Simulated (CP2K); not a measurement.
# C2H5B (SMILES BC=C) at GFN1-xTB

Aim: the vertical ionisation energy of C2H5B at GFN1-xTB, from 2 runs. 

The results are computed with CP2K 2026.2.

3 further runs of the same task are left out: 1 that didn't finish, 2 set aside as unsound or not needed.

**1. The system as given**

The species is C2H5B (8 atoms), meant as a singlet with charge 0. As SMILES, `BC=C`. The shape is that of a PBE0-D4/def2-TZVP optimisation.

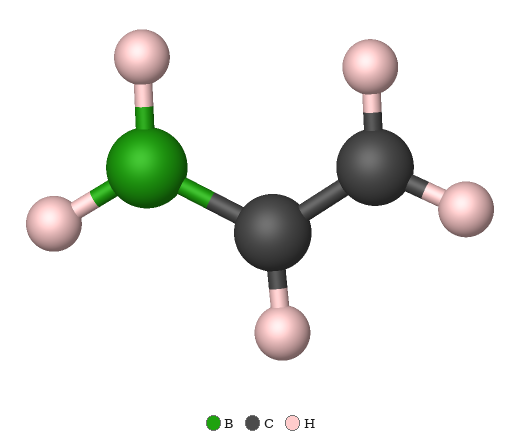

The structure, seen from a chosen angle (boron green, carbon dark grey, hydrogen pink).

**2. The energy at GFN1-xTB**

Contents of molecule.xyz:

```xyz
8

B     -0.619200     0.876300    -0.693900
C      0.322000     0.273500     0.357500
C      0.459500    -1.054300     0.465500
H     -1.226400     0.135900    -1.414800
H     -0.762800     2.058300    -0.813400
H      0.897400     0.899500     1.037300
H     -0.092700    -1.722500    -0.189400
H      1.114300    -1.523800     1.195500
```

Contents of mol.inp:

```
&GLOBAL
 PROJECT mol
 RUN_TYPE ENERGY
 PRINT_LEVEL MEDIUM
&END GLOBAL

&FORCE_EVAL
 METHOD Quickstep
 &DFT
  &QS
   METHOD XTB
   EPS_DEFAULT 1.0E-10
   &XTB
    GFN_TYPE 1
    CHECK_ATOMIC_CHARGES F
   &END XTB
  &END QS
  &POISSON
   PERIODIC NONE
   POISSON_SOLVER ANALYTIC
  &END POISSON
  &SCF
   SCF_GUESS ATOMIC
   EPS_SCF 1.0E-07
   MAX_SCF 50
   &OT
    MINIMIZER DIIS
    PRECONDITIONER FULL_ALL
   &END OT
   &OUTER_SCF
    EPS_SCF 1.0E-07
    MAX_SCF 5
   &END OUTER_SCF
  &END SCF
  &PRINT
   &MOMENTS
    PERIODIC F
    REFERENCE COM
    MAX_MOMENT 1
   &END MOMENTS
   &MO_CUBES
    NLUMO 1
    NHOMO -1
    WRITE_CUBE F
   &END MO_CUBES
   &HIRSHFELD OFF
   &END HIRSHFELD
  &END PRINT
 &END DFT
 &SUBSYS
  &CELL
   ABC 18.3 19.8 18.6
   PERIODIC NONE
  &END CELL
  &TOPOLOGY
   COORD_FILE_NAME molecule.xyz
   COORD_FILE_FORMAT XYZ
   &CENTER_COORDINATES
   &END CENTER_COORDINATES
  &END TOPOLOGY
 &END SUBSYS
&END FORCE_EVAL
```

Command:

```
$ OMP_NUM_THREADS=1 cp2k.psmp -i mol.inp -o mol.out
```

Standard output:

```text
CP2K| version string:                                       CP2K version 2026.2
[...]
 GLOBAL| Method name                                                        CP2K
[...]
 GLOBAL| Run type                                                         ENERGY
[...]
                             - Atoms:                                          8
[...]
                             - Spherical basis functions:                     22
[...]
 Number of electrons:                                                         16
[...]
     1 OT DIIS     0.15E+00    0.0     0.01893402        -8.2466527353 -8.25E+00
[...]
     9 OT DIIS     0.15E+00    0.0     0.00000001        -8.2499552371 -4.03E-13
  *** SCF run converged in     9 steps ***
[...]
 TB_DIPOLE| Moment [Debye]          0.38495808      -0.58772438       0.41764991
 TB_DIPOLE| Derivative [a.u.]       0.00000000       0.00000000       0.00000000
[...]
 ENERGY| Total FORCE_EVAL ( QS ) energy [hartree]             -8.249955237109504
[...]
```

Wall time 0.32 s (1 thread of Arm Neoverse V2, shared host).

**3. The doublet cation at the same level**

molecule.xyz is that of step 2.

mol.inp, as its differences from that of step 2:

```diff
@@ -1,3 +1,3 @@
 &GLOBAL
- PROJECT mol
+ PROJECT_NAME mol
  RUN_TYPE ENERGY
@@ -7,4 +7,8 @@
 &FORCE_EVAL
- METHOD Quickstep
+ METHOD QS
  &DFT
+  CHARGE 1
+  MULTIPLICITY 2
+  LSD T
+  ! Quickstep
   &QS
@@ -21,2 +25,3 @@
   &END POISSON
+  ! SCF settings
   &SCF
@@ -25,3 +30,3 @@
    MAX_SCF 50
-   &OT
+   &OT ON
     MINIMIZER DIIS
@@ -49,5 +54,6 @@
  &END DFT
+ ! structure
  &SUBSYS
   &CELL
-   ABC 18.3 19.8 18.6
+   ABC [angstrom] 18.3 19.8 18.6
    PERIODIC NONE
```

Command:

```
$ OMP_NUM_THREADS=1 cp2k.psmp -i mol.inp > mol.out 2>&1
```

Standard output:

```text
CP2K| version string:                                       CP2K version 2026.2
[...]
 GLOBAL| Method name                                                        CP2K
[...]
 GLOBAL| Run type                                                         ENERGY
[...]
                             - Atoms:                                          8
[...]
                             - Spherical basis functions:                     22
[...]
 Number of electrons:                                                          8
[...]
     1 OT DIIS     0.15E+00    0.0     0.02065702        -7.6511834513 -7.65E+00
[...]
    22 OT DIIS     0.15E+00    0.0     0.00000010        -7.6676127807 -1.76E-09
  *** SCF run converged in    22 steps ***
[...]
 TB_DIPOLE| Moment [Debye]         -0.40190472       0.81557036      -0.42751446
 TB_DIPOLE| Derivative [a.u.]       0.00000000       0.00000000       0.00000000
[...]
 ENERGY| Total FORCE_EVAL ( QS ) energy [hartree]             -7.667612780727498
[...]
```

It took 1.6 s on 1 thread of Arm Neoverse V2, shared host.

**4. Summary of results**

At GFN1-xTB:

| quantity | value |
| --- | --- |
| singlet C2H5B: total energy | -8.24996 Eh |
| singlet C2H5B: dipole moment (from atomic charges alone) | 0.82 D |
| singlet C2H5B: HOMO energy | -12.27 eV |
| singlet C2H5B: dispersion energy | -4.52 kJ/mol |
| doublet cation: total energy | -7.66761 Eh |
| doublet cation: HOMO energy (highest over α and β) | -18.99 eV |
| doublet cation: dispersion energy | -4.52 kJ/mol |
| vertical ionisation energy (to the doublet cation) | 15.846 eV |

What this shows: The vertical ionisation energy comes to 15.85 eV (365 kcal/mol). xTB total energies overstate such differences by several eV unless an empirical shift is taken off; none is applied here. The dipole (singlet C2H5B) comes from point charges on the atoms alone, without atomic dipoles, so it is partial.
